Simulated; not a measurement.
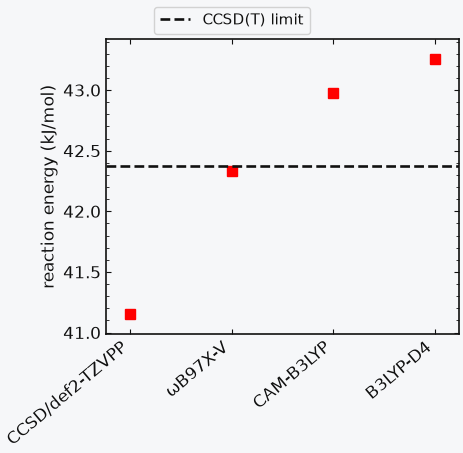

Electronic reaction energy of C₂H₈S₂Si (C[SiH2]SSC) → C₂H₈S₂Si (CCSS[SiH3]) (SMILES in brackets) at several levels (functionals in def2-TZVPP unless a basis is named), isolated molecules at PBE0-D4 triple-zeta geometries, minima by their frequencies, no zero-point or thermal terms. The line is frozen-core CCSD(T) at the basis limit (MP2 extrapolated from triple and quadruple zeta, plus CCSD(T) less MP2 in a smaller set). No dispersion term is added to CAM-B3LYP. The distance of CCSD/def2-TZVPP to the limit includes basis error.

Question: What do zero-point energy and temperature add?

Answer: Zero-point change −0.9 kJ/mol; at 298.15 K and 1 bar the CCSD(T) limit plus thermal terms gives an enthalpy of reaction of 40.3 and a free energy of 42.5 kJ/mol (harmonic PBE0-D4 modes, ideal gas).

Question: Give the values.

Answer:
| level | kJ/mol | less CCSD(T) limit |
| --- | --- | --- |
| CCSD/def2-TZVPP | 41.2 | −1.2 |
| ωB97X-V | 42.3 | 0.0 |
| CAM-B3LYP | 43.0 | 0.6 |
| B3LYP-D4 | 43.3 | 0.9 |
| CCSD(T) limit | 42.4 | 0.0 |

Known limits of this run: one conformer of each flexible molecule.
